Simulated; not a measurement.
Single-point calculation of GdB₂

System: GdB₂ (P6/mmm, 3 atoms in the cell).
Method: DFT PBE+U, scalar-relativistic, plane waves, PAW, Ueff = 4 eV on Gd f, spin-polarised.

It belongs to a series of runs on one base structure; here: states of the whole zone by energy, transport at constant relaxation time. Figures and captions count atoms from 1; the log counts them from 0 in places.

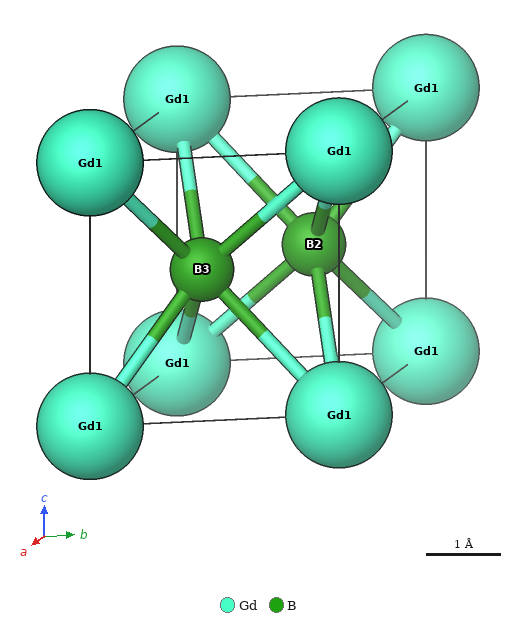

The input geometry (ball-and-stick view of the cell of the calculation, seen slightly off an axis; atoms are numbered from 1 in the order of the input). An atom can appear more than once, as a periodic image.

Input file:
```yaml
crystal:
  lattice:
    - [3.4184504799, 0.0, 0.0]
    - [-1.7092252399, 2.9604649572, 0.0]
    - [0.0, 0.0, 3.7013684946]
  atoms:
    - { symbol: Gd, position: [0.0, 0.0, 0.0], spin: 7.7 }
    - { symbol: B, position: [0.3333333333, 0.6666666667, 0.5] }
    - { symbol: B, position: [0.6666666667, 0.3333333333, 0.5] }
basis:
  ecutwfc: 420
  ecutrho_ratio: 4
kpoints:
  mp_grid: { grid: [10, 10, 8] }
hamiltonian:
  xc: pbe
  hubbard: { sites: [{ species: Gd, l: f, u_eff: 4.0 }] }
scf:
  occupations: { method: gaussian, width: 0.05 }
  lower_state_search: "off"
output:
  forces: true
  stress: true
  eigenvalues: true
  populations: true
  hubbard: { sites: [{ species: Gd, l: f }] }
  states_by_energy: { minimum_broadening: 0.05 }
magnetization:
  spin_polarized: true
checkpoint:
  read: start.run
  write: ck
  compress: false
  write_wavefunctions: false
  write_every: 100000
```

Hardware: 4 threads of Arm Neoverse V1, 24 GiB of memory available, shared host.

Command:
```bash
dft run input.yaml --threads 4 --pin off --max-ram 9216MiB --backend cpu --events-out ev --progress --plain --runs-dir out
```

What the program printed:
```
Gd: projections on atomic orbitals take those of the free atom [Kr 4d10] 4f7 5s2 5p6 5d1 6s2, of charge +0.00 (hamiltonian.pseudopotentials.projection_atoms); the dataset's partial waves leave at most 2.5e-4 of an orbital's norm unspanned inside its sphere
B: projections on atomic orbitals take those of the free atom [He] 2s2 2p1, of charge +0.00 (hamiltonian.pseudopotentials.projection_atoms); the dataset's partial waves leave at most 3.0e-9 of an orbital's norm unspanned inside its sphere
Engine: dft, aarch64-unknown-linux-gnu
Pseudopotentials: kind: paw
Pseudopotential: Gd, paw, valence charge 18, recommended cutoff 420 eV (normal), Gd.paw
Pseudopotential: B, paw, valence charge 3, recommended cutoff 420 eV (normal), B.paw
Functional definition: PBE
  parameter kappa = 0.804
  parameter beta = 0.06672455060314922
  exchange = pbe_x(kappa = kappa, mu = beta*pi^2/3)
  correlation = pbe_c(beta = beta)
Crystal: 3 atoms, lattice volume = 37.459 Å³
Basis set: ecut = 420 eV, 733 PW (Γ), exchange–correlation on 48×48×50 points (8 copies of the dense FFT grid, shifted against one another)
Bands: 20, of which v1, the nominal top of the filled ones, is band 12 counted from 1 (11 counted from 0)
Symmetry: 24 space group operations
Space group: P6/mmm (ITA 191), of the structure as read, at distance tolerance 3.3e-5 Å
Magnetic group: BNS 191.233 (UNI 1463), of the structure as read, at distance tolerance 3.3e-5 Å
k-points: 70 of 800
Non-local potential: Gd, projectors of the file, l = 0: 3, l = 1: 2, l = 2: 2, l = 3: 3
Non-local potential: B, projectors of the file, l = 0: 2, l = 1: 2, l = 2: 1
PAW form: soft (Blöchl's): semilocal exchange-correlation on the pseudo side does not see the compensation charge
PAW one-centre angular grid: Gd, 590 points (default); XC on 64 Gauss nodes
PAW one-centre angular grid: B, 110 points (default); XC on 64 Gauss nodes
Initial density: read from a saved state, or passed on in memory by an earlier SCF of this step, an earlier step, the calling program or the single point that the run made first
Stability of the state it starts from, as read at its close in the collinear treatment: not read negative (Ritz values of 1 − χ₀K, real part plus size of imaginary part, from 0.52 to 0.70, by its mixing steps under the symmetry group of the SCF that read it); its run was given moments
Starting moments: Σ|m| = 7.7 μB on 1 of 3 sites; this step starts from the density that it was given
Initial wavefunctions: pseudopotential atomic-orbital guess
Functional: x = pbe(κ = 0.804, μ = 0.2195149727645171), c = pbe(β = 0.06672455060314922)
iter 1 solved again at ethr=1.82e-8 eV; its pass at ethr=3.10e-3 eV (dr2=4.36e-6 eV) is discarded
SCF iter   1: F=—  HF=-9645.162534 eV  |F-HF|=—  |Δ(HF+E_count)|=         —  Δρ=1.75e-7 (↑1.75e-7 ↓7.43e-8)  dr2=2.81e-11  dr2_m=2.19e-12  M=7.194 μB ∫|m|=7.288 μB  β_m=0.30  ethr=1.82e-8  ⟨swp⟩=3.5  Hψ=21523  notcnv=0
eigensolver tolerance schedule: the retry pair's looser diagonalisation over-reported the residual by 155221.99 of it (diagonalisation noise at 10.13 of the residual, at the tolerance the schedule requests for it); recorded, not acted on — ethr = c·dr2/N_el stays at c = 1.0e-1
preconditioner: auto → none  [metal: Δε(μ)=0.014 eV  Ē_g=13.274 eV  σ=0.050 eV  W_gap=0.16  n_scr=8 (ndim 8)  ℏωp=28.5 eV  f_vac=0.000  D(μ)=1.46/eV (n_scr^D=8)]
SCF iter   2: F=-9645.162534 eV  HF=-9645.162534 eV  |F-HF|=1.82e-11  |Δ(HF+E_count)|=   1.47e-9  Δρ=8.67e-8 (↑8.67e-8 ↓7.49e-8)  dr2=1.62e-11  dr2_m=6.74e-13  M=7.194 μB ∫|m|=7.288 μB  ethr=1.00e-12  ⟨swp⟩=6.0  Hψ=10468  notcnv=0
SCF 1 converged in 2 iterations: F = -9645.162534 eV  dr2 = 1.62e-11
  greatest PAW one-centre occupation: 0.999 electrons in one spin orbital (limit 2), on the Gd atom at site 0 (counted from 0), in its partial waves of l = 0
NSCF: frozen V_eff on 8 k-points
SCF converged after 2 iterations
Magnetization: 7.1939 μB (15.5970 up, 8.4030 down)
Absolute magnetization: 7.2876 μB (∫|ρ↑−ρ↓|, with the PAW one-centre terms)
Spin contamination: 0.0161 ħ² per cell (⟨S²⟩ above its minimum at these occupations)
Per-site moments (μB) at R_I (Å): [(7.003481940160016, 1.116062189174357), (-0.017983047312212577, 0.8141278632262196), (-0.01798304731221257, 0.8141278632262196)]
Free energy (F): -9645.162534 eV
Harris-Foulkes:  -9645.162534 eV  (|F-HF|=1.82e-11)
Internal energy: -9645.160707 eV  (E = F + TS)
E sigma→0 (E₀):  -9645.161621 eV
Entropy (-TS):   -0.001827 eV (-0.609 meV/atom)
Fermi energy:    14.150023 eV
--- Per-component energies (eV) ---
  E_band       = 61.812906
  E_kinetic    = 504.058890
  E_local      = -1913.241800  (includes V_loc(G=0)·N_el)
  E_nonlocal   = 304.305033
  E_hartree    = 809.316226
  E_xc         = -300.586901
  E_vxc        = -333.284471  (∫ρ·V_xc dr)
  E_hubbard    = 0.103794  (on-site DFT+U / exact-exchange correction)
  E_vhub       = -13.828054  (the Hubbard potential's part of the band-sum identity)
  E_paw        = -6603.022135  (= ΣΔE_a)
  E_vpaw       = -104.828987  (= ΣTr[D̂ρ^β])
  E_aug_tail   = -0.000005  (compensation charges beyond the density's cutoff)
  E_ewald      = -2446.093810
  E_smearing   = -0.001827  (= −TS)
  E_closure    = 0.000000  (closes the sum)
  Σ components = -9645.162534   (vs F -9645.162534, Δ=0.00e0)
--- Forces (eV/Å), atoms counted from 1 ---
  atom   1  Gd    -0.00000000    -0.00000000     0.00000000
  atom   2  B     -0.00000000     0.00000000     0.00000000
  atom   3  B      0.00000000     0.00000000     0.00000000
  max |Σ_I F_I| component: 3.70e-17 eV/Å
--- Stress (GPa, compression-positive) ---
       -6.534749       0.000000       0.000000
        0.000000      -6.534749       0.000000
        0.000000       0.000000      15.962947
  P = ⅓ Tr σ = 0.9645 GPa (9.645 kbar)
--- Band table (eV; the first three rows and the last of 140) ---
  k-point 0 ↑: bands = ["-29.6711", "-7.1511", "-6.7003", "-6.7003", "3.5974", "8.5598", "8.6149", "8.7039", "8.7039", "8.7088", "8.7088", "8.8395", "12.8250", "12.8250", "13.3361", "13.7938", "18.3602", "19.7075", "19.7075", "19.9000"]
  k-point 1 ↑: bands = ["-29.6683", "-7.2298", "-6.6948", "-6.6948", "3.8406", "8.5614", "8.6050", "8.6941", "8.6941", "8.7135", "8.7135", "8.8396", "12.2462", "12.9788", "12.9788", "14.8380", "18.1624", "18.1624", "18.4357", "19.4344"]
  k-point 2 ↑: bands = ["-29.6615", "-7.4122", "-6.6816", "-6.6816", "4.4845", "8.5651", "8.5861", "8.6605", "8.6605", "8.7373", "8.7373", "8.8397", "10.9153", "13.4131", "13.4131", "16.1504", "16.9146", "16.9146", "18.3717", "18.3717"]
  k-point 69 ↓: bands = ["-26.4513", "-5.2507", "-5.1605", "-5.0276", "6.7568", "7.6052", "11.6042", "13.6377", "13.7246", "17.7238", "17.8351", "17.8480", "17.8926", "17.9319", "17.9466", "18.0842", "21.3923", "21.8273", "22.6253", "22.6479"]
Occupation matrices written to [file]
--- Löwdin populations: 3 sites ---
  site symbol       q [e]    m [muB]
     0     Gd     17.4293     7.2290
     1      B      3.2749    -0.0167
     2      B      3.2749    -0.0167
  spilling = 0.000874 (of n_electrons = 24.000000)
--- Occupation matrices: 1 shell (run DFT+U table (all-electron-ortho-atomic); ε = 1.32e-5) ---
  Gd0 f_4F: site group D6h (6/mmm)
  Gd0 f_4F up     Tr n = 6.9828  λ = 0.997 0.997 0.998 0.998 0.998 0.998 0.998  [2× z(x2-y2) 0.50 E2u(1.00) | y(3x2-y2) 1.00 B2u(1.00) | 2× xz2 0.50 E1u(1.00) | z3 1.00 A2u(1.00) | x(x2-3y2) 1.00 B1u(1.00)]
  Gd0 f_4F dn     Tr n = 0.0350  λ = 0.002 0.004 0.004 0.004 0.005 0.008 0.008  [x(x2-3y2) 1.00 B1u(1.00) | y(3x2-y2) 1.00 B2u(1.00) | 2× xz2 0.50 E1u(1.00) | z3 1.00 A2u(1.00) | 2× z(x2-y2) 0.50 E2u(1.00)]
  Tr n, λ and their labels are of the run-group-symmetrised matrices; stabiliser: 24 of 48 elements of G0×{1,Θ} (closed), max defect 3.5e-15 at τ = 2.8e-6
```

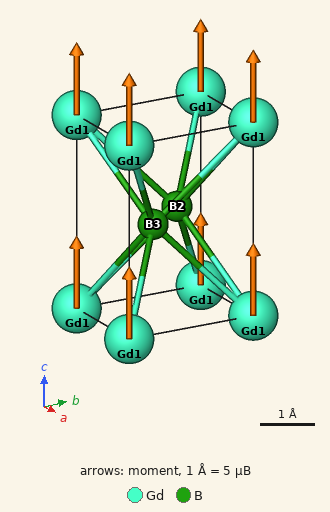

Magnetic moments of the sites as orange arrows (ball-and-stick view of the cell of the calculation, seen slightly off an axis; atoms are numbered from 1 in the order of the input); small moments hardly show. The run is collinear, so the axis drawn is arbitrary. Site moments: Gd1 (7.00 μB). They are counted near the atoms and needn't add up to the moment of the cell.

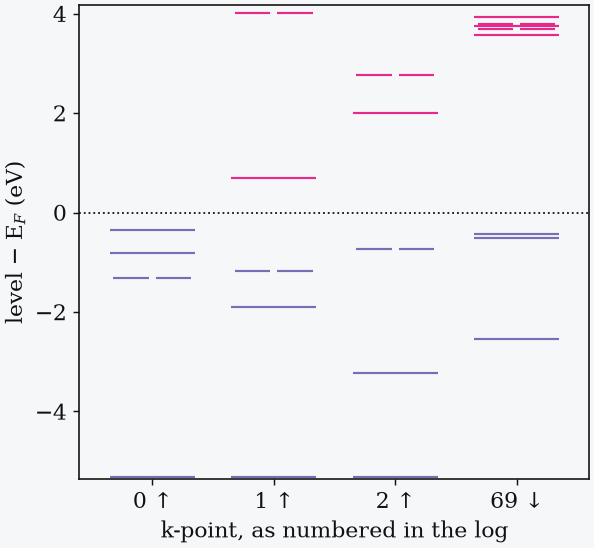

Kohn–Sham levels near the Fermi level (dotted) at the few k-points that the log prints; levels within 0.02 eV of each other stand side by side. The system is metallic on the full mesh.

Results in brief:

```csv
quantity,value
outcome,converged
space group (tolerance 0.01 Å),P6/mmm (191)
electrons treated,24
free energy,−9645.1625 eV
Fermi energy,14.150 eV
gap on the k-point mesh,none (metallic)
net moment of the cell,7.19 μB
integrated absolute moment,7.29 μB
pressure,0.96 GPa
largest force (length of the vector),under 0.001 eV/Å
wall time,2 min (CPU time 7.2 min)
peak memory,1 GiB
```

Notes:

DFT+U on an f shell has many self-consistent states, and spin–orbit coupling is left out here.
